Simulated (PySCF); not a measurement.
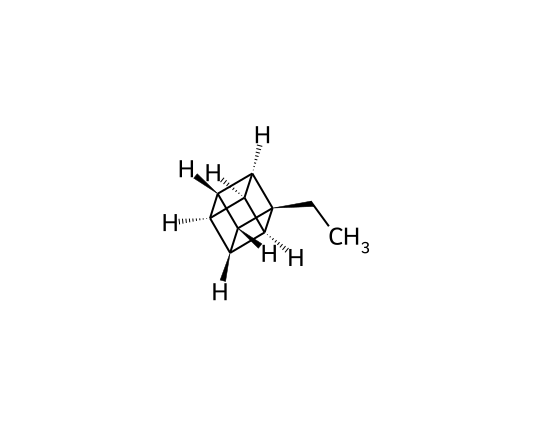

Question: Transcribe the drawing into SMILES.

Answer: CC[C@]12[C@H]3[C@@H]4C5[C@H]3[C@H]1[C@@H]5[C@@H]42

Question: Give the formula, hydrogens included.

Answer: C10H12.

Question: An optimisation with GFN2-xTB gave a structure of which point group?

Answer: Cs.

More results for the same structure follow; atom numbers are the same in all pictures, views and colours differ. Computed geometry: GFN2-xTB optimisation. No frequency run is at hand to confirm it as a minimum.

Geometry

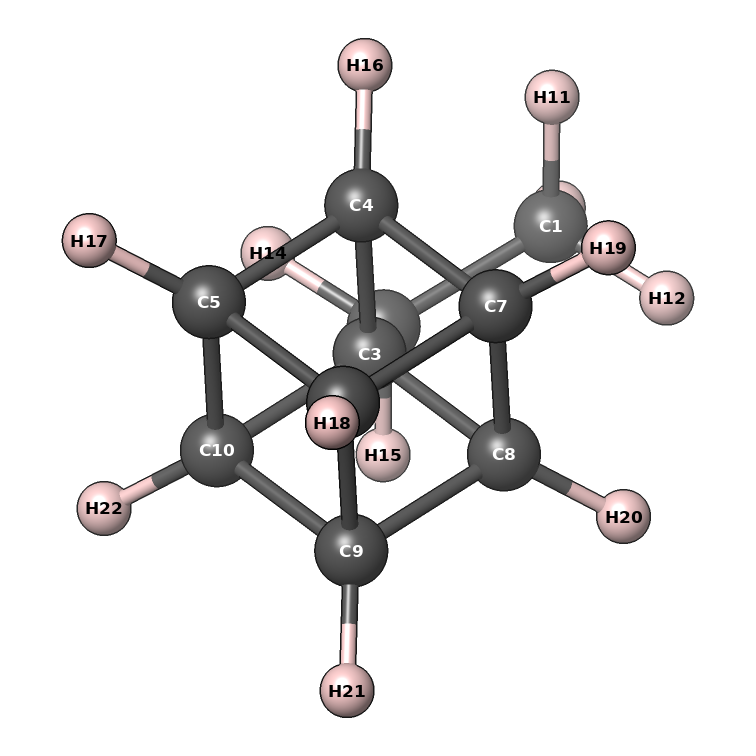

C2 lies behind C3. The molecule seen nearly along the C3–C2 bond, C3 in front. Atoms fade into the background with distance from the viewer. No frequency run is at hand to confirm it as a minimum.

Question: What is the torsion angle C4–C3–C2–C1? The sign is positive where the front bond must turn clockwise to cover the back bond.

Answer: 60°, synclinal (gauche). The bonds about C3–C2 are staggered.

Electronic properties

No frequency run is at hand to confirm it as a minimum. Level of theory: PBE0/pcSseg-1, gas phase (PySCF 2.14.0).

What does the calculation give?

- dipole moment: 0.18 D
- HOMO energy (Kohn–Sham orbital): −7.28 eV
- LUMO energy (Kohn–Sham orbital): 1.40 eV
- HOMO–LUMO gap: 8.68 eV

Bond orders

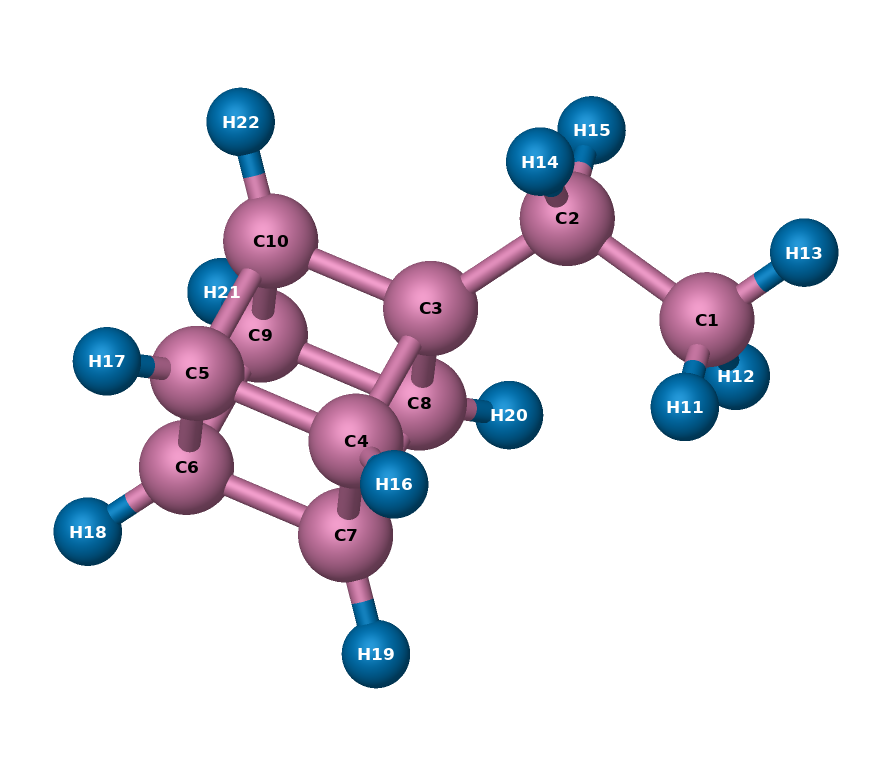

Every bond is drawn as one stick. No frequency run is at hand to confirm it as a minimum. Level of theory: PBE0/pcSseg-1 (PySCF 2.14.0).

List the Mayer bond orders of C1–C2, C2–C3, C3–C4, C3–C10, C6–C7, C5–C6, C4–C7, C4–C5, C5–C10 (bonds between heavy atoms, one of each equivalent set).

| bond | Mayer order | length (Å) |
| --- | --- | --- |
| C1–C2 | 1.06 | 1.526 |
| C2–C3 | 1.05 | 1.504 |
| C3–C4 | 0.93 | 1.550 |
| C3–C10 | 0.94 | 1.549 |
| C6–C7 | 0.96 | 1.543 |
| C5–C6 | 0.96 | 1.543 |
| C4–C7 | 0.94 | 1.543 |
| C4–C5 | 0.94 | 1.543 |
| C5–C10 | 0.94 | 1.543 |

NMR shielding

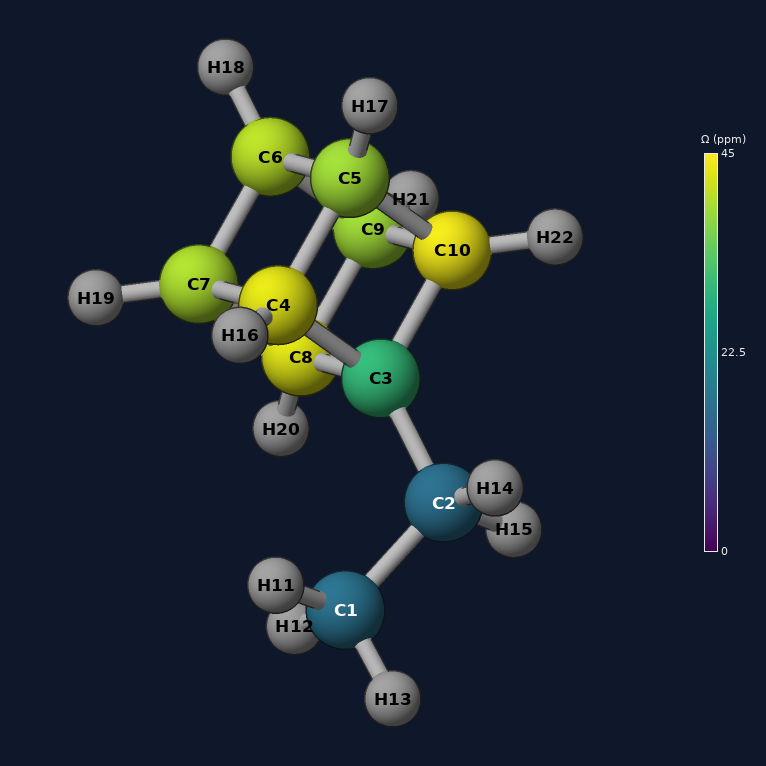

The C atoms are coloured by the span of their shielding tensor. No frequency run is at hand to confirm it as a minimum. Method: GIAO PBE0/pcSseg-1 NMR shielding, non-relativistic, gas phase (PySCF 2.14.0). Principal shieldings σ11 ≤ σ22 ≤ σ33, span Ω = σ33 − σ11, skew κ = 3(σiso − σ22)/Ω.

Give the shielding tensors of the C atoms.

```tsv
atom	σ11	σ22	σ33	σiso	Ω	κ
C1	171.2	174.2	188.1	177.8	16.9	0.64
C2	150.5	155.1	166.9	157.5	16.4	0.44
C3	111.2	137.5	141.1	129.9	29.9	−0.76
C4, C8	116.1	153.3	159.1	142.8	42.9	−0.73
C5, C9	121.3	155.5	159.9	145.6	38.6	−0.77
C6	114.6	153.4	154.8	140.9	40.1	−0.93
C7	121.4	154.4	160.9	145.6	39.4	−0.67
C10	115.3	146.3	159.1	140.2	43.8	−0.41
```

Shieldings and span in ppm.

Charges

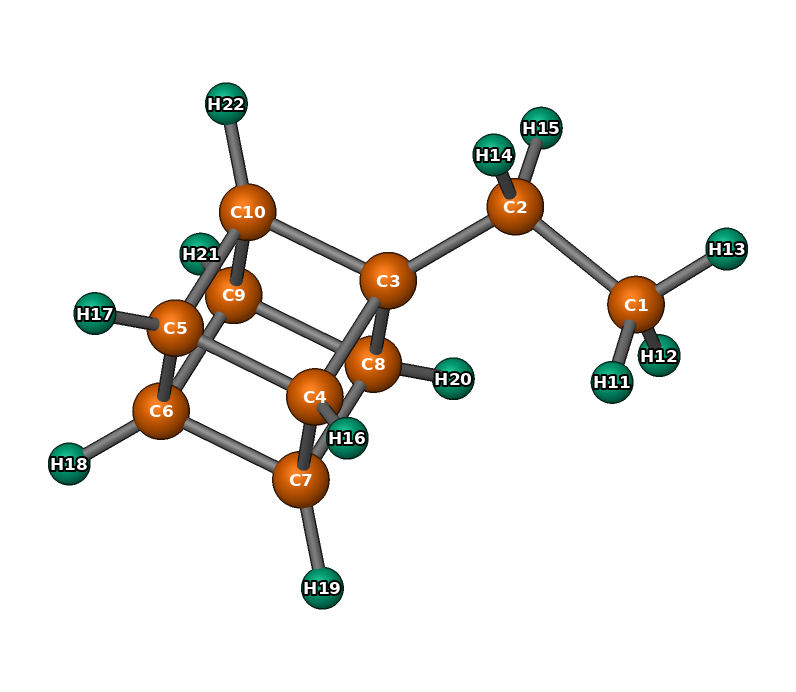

The questions are on Mulliken charges. No frequency run is at hand to confirm it as a minimum. Properties computed with PBE0/pcSseg-1, gas phase (PySCF 2.14.0).

Question: Which atom carries the highest charge (most positive or least negative)?

Answer: H11, H12, H13, H14, H15 (0.11 e).

Question: And the lowest?

Answer: C3 (−0.39 e).

List the Mulliken charges.

| atom | value (e) |
| --- | --- |
| C1 | −0.27 |
| C2 | −0.09 |
| C3 | −0.39 |
| C4 | 0.01 |
| C5 | −0.07 |
| C6 | −0.07 |
| C7 | −0.07 |
| C8 | 0.01 |
| C9 | −0.07 |
| C10 | 0.02 |
| H11 | 0.11 |
| H12 | 0.11 |
| H13 | 0.11 |
| H14 | 0.11 |
| H15 | 0.11 |
| H16 | 0.05 |
| H17 | 0.07 |
| H18 | 0.07 |
| H19 | 0.07 |
| H20 | 0.05 |
| H21 | 0.07 |
| H22 | 0.04 |

Mulliken values depend strongly on the basis set and can even reverse the polarity of a bond.

Time and hardware: the PBE0/pcSseg-1 NMR shielding run behind this (22 atoms in its input) took 49 s on one thread (processor not recorded).
